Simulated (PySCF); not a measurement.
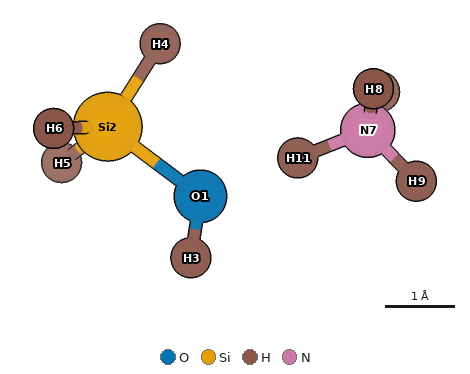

The input geometry (ball-and-stick view, seen at a tilt; atoms are numbered from 1 in the order of the input).

SiNH8O (charge +1): geometry relaxation

System: SiNH8O, charge +1.
Method: PBE0-D3(BJ)/def2-SVPD geometry optimisation, gas phase (PySCF 2.14.0).

**Input**
```
{"job": {"xc": "PBE0", "basis": "def2-SVPD", "d3": "d3bj", "grid": 2, "kind": "geom", "shake": 0.01}, "charge": 1, "multiplicity": 1, "parts": [{"atoms": "0-5", "charge": 0, "multiplicity": 1}, {"atoms": "6-10", "charge": 1, "multiplicity": 1}]}
O      0.638405     0.590266     0.481136
Si    -0.619480    -0.008160    -0.503262
H      1.463088     0.205887     0.424572
H     -1.602032     0.961021    -0.095823
H     -0.170958     0.119217    -1.887296
H     -0.865087    -1.357896    -0.054347
N      0.245329     2.564469     2.140491
H     -0.385586     2.254393     2.869970
H      1.114137     2.880577     2.578487
H     -0.194480     3.341262     1.641035
H      0.410009     1.735575     1.449283
```

The first line tells a small driver script what to run in PySCF; the rest is the geometry in Å.

Run as:
```bash
OMP_NUM_THREADS=1 python <driver script> task.json out
```

**What the program printed**
```
step   0  E = -423.62395908  max force = 0.057545
step   1  E = -423.63058470  max force = 0.005769
step   2  E = -423.63067034  max force = 0.002198
step   3  E = -423.63068111  max force = 0.001898
step   4  E = -423.63070119  max force = 0.000646
step   5  E = -423.63070714  max force = 0.000187
optimisation converged
```

**Trajectory as extended XYZ (Å, eV, eV/Å), 6 frames, from step=0 to step=5**
```
11
Properties=species:S:1:pos:R:3:forces:R:3 step=0 energy=-11527.39508
O     0.6384    0.5903    0.4811   -2.1621   1.6196   0.6689
Si   -0.6195   -0.0082   -0.5033    0.4682   0.0583  -0.1582
H     1.4631    0.2059    0.4246    2.9591  -1.3698  -0.1797
H    -1.6020    0.9610   -0.0958   -0.9694   0.5023   0.0539
H    -0.1710    0.1192   -1.8873   -0.0284  -0.0380  -0.4850
H    -0.8651   -1.3579   -0.0544   -0.3215  -0.7874   0.0858
N     0.2453    2.5645    2.1405   -0.0005  -0.0222  -0.3033
H    -0.3856    2.2544    2.8700   -0.2912  -0.0891   0.3594
H     1.1141    2.8806    2.5785    0.0191  -0.0102  -0.1219
H    -0.1945    3.3413    1.6410    0.0718   0.0649   0.0352
H     0.4100    1.7356    1.4493    0.2549   0.0716   0.0450
11
Properties=species:S:1:pos:R:3:forces:R:3 step=1 energy=-11527.57537
O     0.6714    0.5781    0.5383   -0.2967   0.0454  -0.0728
Si   -0.6186   -0.0284   -0.4648    0.2192   0.0031   0.0229
H     1.5296    0.1531    0.4666    0.1288  -0.1042  -0.0365
H    -1.7174    0.9052   -0.1208   -0.0453   0.0709   0.0351
H    -0.1965    0.0852   -1.8823    0.0016   0.0020   0.0119
H    -0.9161   -1.4202   -0.0580    0.0045  -0.0459   0.0185
N     0.2501    2.5994    2.1201    0.0799  -0.0141   0.0452
H    -0.2593    2.2865    2.9505    0.0209  -0.0105  -0.0113
H     1.1190    3.0507    2.4165   -0.0184   0.0241   0.0215
H    -0.3227    3.2858    1.6240   -0.0021   0.0036  -0.0339
H     0.4782    1.7511    1.4721   -0.0924   0.0258  -0.0007
11
Properties=species:S:1:pos:R:3:forces:R:3 step=2 energy=-11527.57770
O     0.6683    0.5725    0.5313   -0.1130   0.0420  -0.0114
Si   -0.6147   -0.0347   -0.4702    0.0755   0.0150   0.0436
H     1.5259    0.1412    0.4575    0.0291  -0.0201   0.0021
H    -1.7119    0.9062   -0.1203   -0.0075  -0.0012  -0.0054
H    -0.1912    0.0805   -1.8862   -0.0078  -0.0057  -0.0084
H    -0.9092   -1.4284   -0.0589   -0.0035  -0.0069  -0.0084
N     0.2497    2.6056    2.1253    0.0219  -0.0716  -0.0546
H    -0.2565    2.2923    2.9569   -0.0010  -0.0037   0.0070
H     1.1220    3.0524    2.4188    0.0003  -0.0045  -0.0035
H    -0.3218    3.2952    1.6314   -0.0047   0.0094  -0.0035
H     0.4594    1.7576    1.4722    0.0107   0.0472   0.0425
11
Properties=species:S:1:pos:R:3:forces:R:3 step=3 energy=-11527.57799
O     0.6528    0.5839    0.5350    0.0976  -0.0512  -0.0169
Si   -0.6147   -0.0357   -0.4717   -0.0721   0.0174   0.0145
H     1.5130    0.1529    0.4671   -0.0335   0.0171   0.0119
H    -1.7184    0.9025   -0.1273    0.0050  -0.0335  -0.0248
H    -0.1875    0.0785   -1.8867    0.0032  -0.0057  -0.0047
H    -0.9040   -1.4312   -0.0589    0.0069   0.0130  -0.0121
N     0.2547    2.6029    2.1244   -0.0112   0.0488   0.0250
H    -0.2511    2.2888    2.9561   -0.0023   0.0043   0.0035
H     1.1261    3.0506    2.4183    0.0014  -0.0021  -0.0029
H    -0.3175    3.2926    1.6304    0.0057  -0.0046   0.0132
H     0.4623    1.7569    1.4718   -0.0007  -0.0034  -0.0068
11
Properties=species:S:1:pos:R:3:forces:R:3 step=4 energy=-11527.57854
O     0.6550    0.5791    0.5320    0.0332   0.0030   0.0065
Si   -0.6157   -0.0379   -0.4738   -0.0178   0.0078   0.0071
H     1.5144    0.1475    0.4653   -0.0199   0.0025   0.0030
H    -1.7212    0.8974   -0.1325    0.0002  -0.0124  -0.0099
H    -0.1887    0.0753   -1.8891    0.0018  -0.0032  -0.0036
H    -0.9049   -1.4330   -0.0624    0.0026  -0.0014  -0.0053
N     0.2548    2.6068    2.1275    0.0045  -0.0066  -0.0087
H    -0.2508    2.2923    2.9592    0.0008   0.0008   0.0025
H     1.1267    3.0539    2.4207    0.0052   0.0024   0.0015
H    -0.3176    3.2965    1.6341    0.0018   0.0004   0.0043
H     0.4633    1.7611    1.4747   -0.0123   0.0067   0.0025
11
Properties=species:S:1:pos:R:3:forces:R:3 step=5 energy=-11527.57870
O     0.6538    0.5801    0.5323   -0.0032   0.0096   0.0012
Si   -0.6156   -0.0388   -0.4747   -0.0029  -0.0068  -0.0089
H     1.5122    0.1468    0.4678   -0.0066  -0.0011   0.0032
H    -1.7255    0.8922   -0.1388    0.0000   0.0001   0.0006
H    -0.1868    0.0728   -1.8899    0.0030   0.0000   0.0005
H    -0.9025   -1.4345   -0.0643    0.0028  -0.0042   0.0002
N     0.2556    2.6083    2.1286   -0.0057  -0.0011  -0.0028
H    -0.2485    2.2942    2.9615    0.0024   0.0018   0.0018
H     1.1297    3.0528    2.4197    0.0027  -0.0030  -0.0025
H    -0.3165    3.3001    1.6380   -0.0001   0.0055   0.0037
H     0.4588    1.7632    1.4743    0.0077  -0.0008   0.0030
```

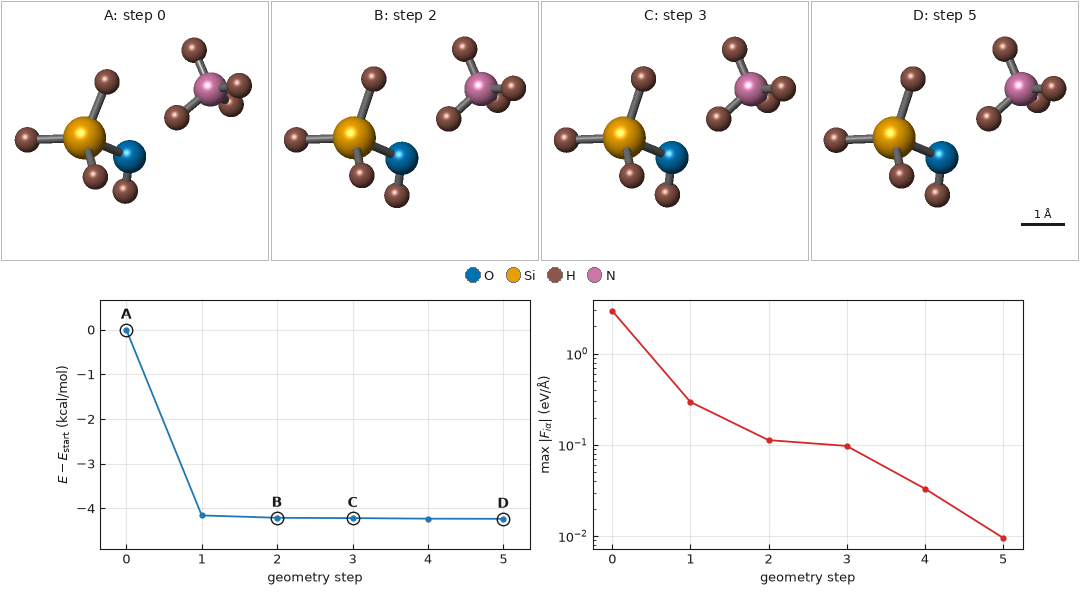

Frames of the relaxation (ball-and-stick view, seen at a tilt) above the curves, on which the letters mark them (steps are counted from 0).

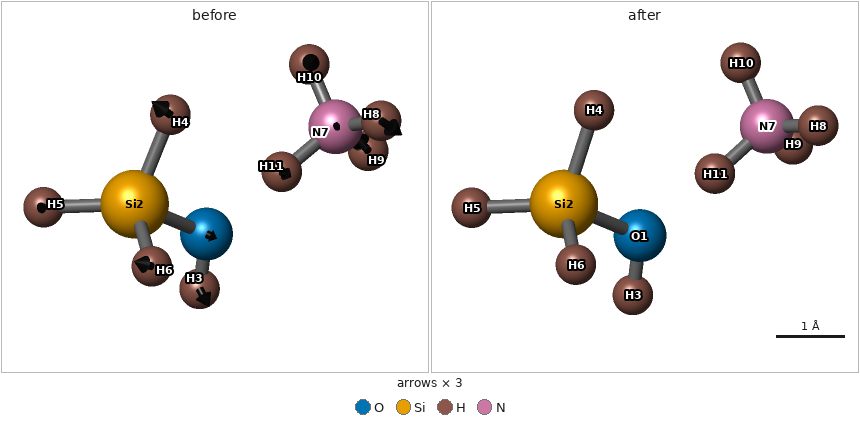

Before (left) and after (right) the relaxation, at one scale (ball-and-stick view, seen at a tilt). The black arrows give the displacements, magnified 3 times. After 5 geometry steps the energy has fallen by 4.23 kcal/mol. The largest force component goes from 3 to 0.0096 eV/Å. The largest move after the best rigid fit is that of H9, 0.16 Å. Largest moves by element: H 0.16 Å, O 0.06 Å, N 0.03 Å, Si 0.02 Å. Among the contacts that change: O1–H3 0.912 → 0.964 Å, Si2–H4 1.439 → 1.487 Å, Si2–H6 1.443 → 1.483 Å, O1–Si2 1.706 → 1.734 Å. Among the angles that change: O1–Si2–H4 96.0° → 101.1°, H4–Si2–H6 115.2° → 112.5°, O1–Si2–H6 105.9° → 108.5°. (Atoms are counted from 1 in the order of the input.)

**Key numbers**

| quantity | value |
| --- | --- |
| outcome | converged |
| total energy | −423.630707 hartree |
| point group | C1 |
| hardware | 1 CPU thread, shared host |
| wall time | 82 s |
| peak memory | 0.58 GiB |

Hardware used: one thread of Intel Xeon at 2.5 GHz. The machine was shared with other jobs.
